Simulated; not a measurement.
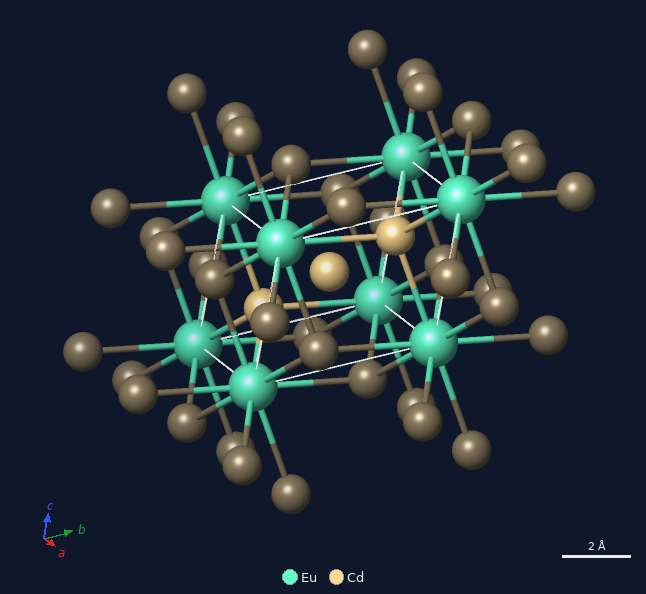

Structure drawing (ball-and-stick), viewed slightly off an axis. The simulation cell is outlined; an atom on or near a face, edge or corner is repeated at each equivalent position. Bonded atoms from the next cells complete the picture, in fainter colours.

This input was run:
```yaml
crystal:
  lattice:
    - [0.0, 4.12364749, 4.12364749]
    - [4.12364749, 0.0, 4.12364749]
    - [4.12364749, 4.12364749, 0.0]
  atoms:
    - { symbol: Eu, position: [0.0, 0.0, 0.0], spin: 7.24 }
    - { symbol: Cd, position: [0.5, 0.5, 0.5], spin: 0.2 }
    - { symbol: Cd, position: [0.25, 0.25, 0.25], spin: 0.21 }
    - { symbol: Cd, position: [0.75, 0.75, 0.75], spin: 0.21 }
kpoints:
  mp_grid: { grid: [2, 2, 2], shift: [0, 0, 0] }
magnetization:
  spin_polarized: true
scf:
  occupations: { method: fermi_dirac, width: 0.0667 }
hamiltonian:
  pseudopotentials: { kind: paw }
  xc: hse06
basis:
  ecutwfc: 420
  fft_grid_basis: typed
output:
  forces: true
  stress: true
  eigenvalues: true
  bader: true
  populations: true
  elf: true
  write_potential: true
  volumetric_format: npy
  dos:
    e_range: [-12, 8]
    de: 0.05
    projected: { site_lists: { Cd: [Cd], Eu: [Eu] } }
    method: { smearing: { sigma: 0.1, scheme: gaussian } }
```

Results below were computed with an electronic-structure code, DFT, PAW plane waves, HSE06; the settings were plane waves up to 420 eV, k-point mesh 2×2×2, Fermi-Dirac smearing of 0.067 eV, collinear spins. The state is ferromagnetic.

**What does a Bader analysis give?**

Eu +1.25 e; Cd -0.51 to -0.23 e.

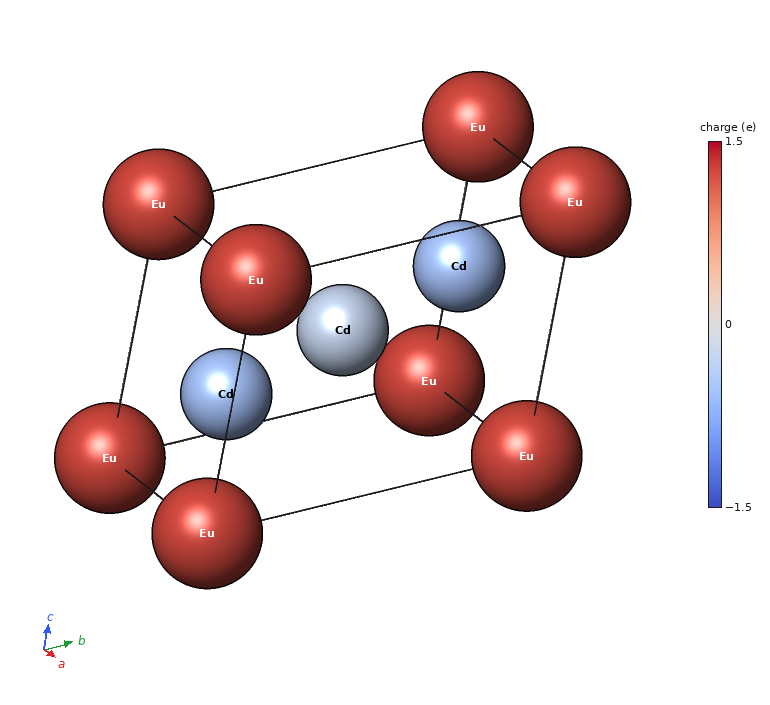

The atoms coloured by those charges.

Note that this is a generated cell, made by putting these elements into a known structure type (the compound may or may not exist in this form), and that it hasn't been relaxed. A calculation with the program used it as input.

Run time: the run behind this (4 atoms in its input) needed 86 s (wall time) on 2 threads (processor not recorded). The program was a development build.
